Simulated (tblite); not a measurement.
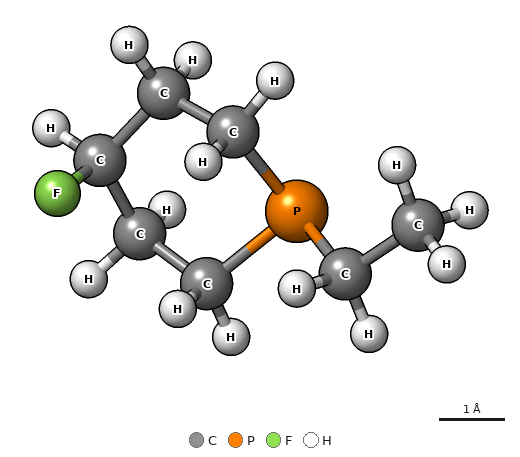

Starting structure of C$_{7}$H$_{14}$FP. The picture is a ball-and-stick view, seen at a tilt.

These are results of tblite, GFN2-xTB geometry optimisation, gas phase, not measurements.

```xyz
23

C    -3.1835    0.2923    0.6397
C    -2.1368    0.4075   -0.4523
P    -0.7076   -0.7490   -0.1479
C     0.4050   -0.2229   -1.5365
C     1.8338   -0.6956   -1.2454
C     2.4216   -0.0677    0.0075
F     2.5000    1.2863   -0.1756
C     1.6343   -0.3360    1.2893
C     0.1883    0.1444    1.1958
H    -4.0317    0.9652    0.4203
H    -3.5936   -0.7245    0.7114
H    -2.7998    0.5708    1.6246
H    -1.7843    1.4393   -0.4972
H    -2.5810    0.1552   -1.4116
H     0.0430   -0.6629   -2.4615
H     0.3838    0.8594   -1.6391
H     1.8768   -1.7843   -1.1717
H     2.4556   -0.4124   -2.1092
H     3.4532   -0.4202    0.1494
H     1.6621   -1.4118    1.5205
H     2.1091    0.1879    2.1232
H     0.1672    1.2311    1.0169
H    -0.3203   -0.0253    2.1595
```

Question: What does the optimiser find from here?

Answer: The largest moves after the best rigid fit, 0.058 Å, are those of H16, H17 and H20. By element the largest moves are H 0.058 Å, P 0.046 Å, C 0.030 Å, F 0.026 Å. Some distances before and after: C6–F7 1.369 → 1.387 Å, C1–H10 1.105 → 1.089 Å, P3–C9 1.846 → 1.861 Å, C4–C5 1.533 → 1.526 Å. Bond angles that change, for instance: C4–P3–C9 96.7° → 94.4°, C4–C5–H18 107.3° → 109.6°, C2–C1–H12 112.8° → 110.7°. The energy falls by 5.71 kJ/mol in 29 geometry steps. The run took 0.41 s on 1 thread of Arm Neoverse N1, on a shared host.

History of the run:

| step | E − E(0), kJ/mol |
| --- | --- |
| 0 | 0.00 |
| 1 | -3.23 |
| 2 | -3.90 |
| 3 | -4.29 |
| 4 | -4.60 |
| 5 | -4.83 |
| 6 | -5.01 |
| 7 | -5.15 |
| 8 | -5.25 |
| 9 | -5.32 |
| 10 | -5.38 |
| 11 | -5.45 |
| 12 | -5.51 |
| 13 | -5.56 |
| 14 | -5.59 |
| 15 | -5.62 |
| 16 | -5.64 |
| 17 | -5.65 |
| 18 | -5.66 |
| 19 | -5.66 |
| 20 | -5.67 |
| 21 | -5.68 |
| 22 | -5.68 |
| 23 | -5.69 |
| 24 | -5.69 |
| 25 | -5.70 |
| 26 | -5.70 |
| 27 | -5.70 |
| 28 | -5.71 |
| 29 | -5.71 |

The structure at the end:

```xyz
23

C    -3.1962    0.2968    0.6399
C    -2.1262    0.3993   -0.4391
P    -0.7244   -0.7899   -0.1361
C     0.3957   -0.2196   -1.5084
C     1.8226   -0.6911   -1.2458
C     2.4179   -0.0599    0.0097
F     2.5008    1.3124   -0.1752
C     1.6232   -0.3388    1.2822
C     0.1823    0.1533    1.1880
H    -4.0288    0.9616    0.4166
H    -3.5749   -0.7213    0.7047
H    -2.7898    0.5725    1.6108
H    -1.7363    1.4199   -0.4969
H    -2.5545    0.1432   -1.4126
H     0.0368   -0.6400   -2.4512
H     0.3720    0.8713   -1.5839
H     1.8449   -1.7761   -1.1240
H     2.4578   -0.4286   -2.0961
H     3.4560   -0.3975    0.1389
H     1.6428   -1.4150    1.4657
H     2.1254    0.1596    2.1157
H     0.1670    1.2236    0.9624
H    -0.3191   -0.0086    2.1450
```

After the run, drawn alike:

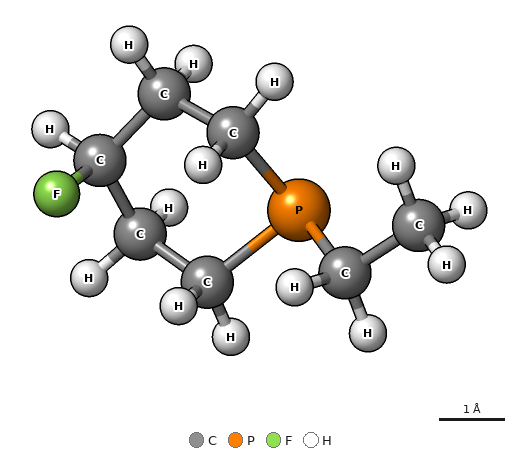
